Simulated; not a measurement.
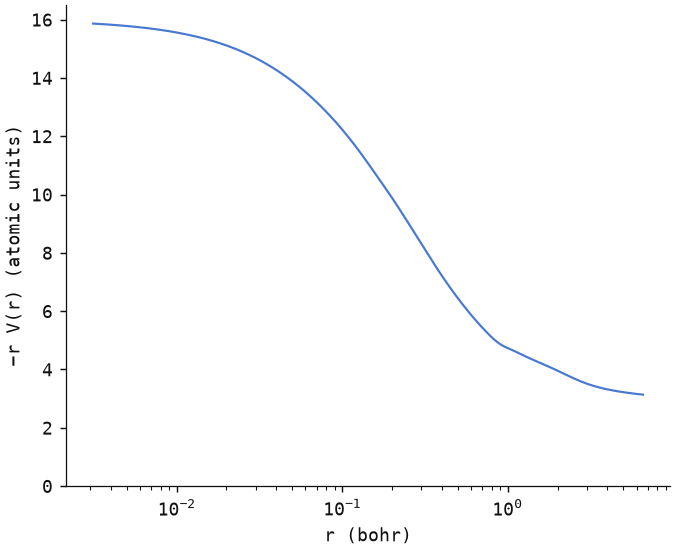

The sulfur ion S³⁺ in the configuration [Ne] 3s1 3p1 3d1 (high spin). Level of theory: non-relativistic Kohn-Sham, AM05, spin-polarised, spherical densities, point nucleus. Computed with the in-house radial solver.

The plot shows the screened charge −r V(r) of the Kohn-Sham potential of spin up.

Q: Describe it and give its main numbers.

Answer: Close to the nucleus it reaches 15.9, near the nuclear charge 16. It falls through 9.5, midway between the nuclear and the ionic charge, at r = 0.22 bohr, and stands at 3.14 at the end of the plot (r = 6.6 bohr); the net charge is +3. The exact potential would level off one unit above the net charge.

Time and hardware: the run behind this needed 0.1 s of wall time on one thread of Intel Xeon Platinum 8559C. The host was shared with other jobs.
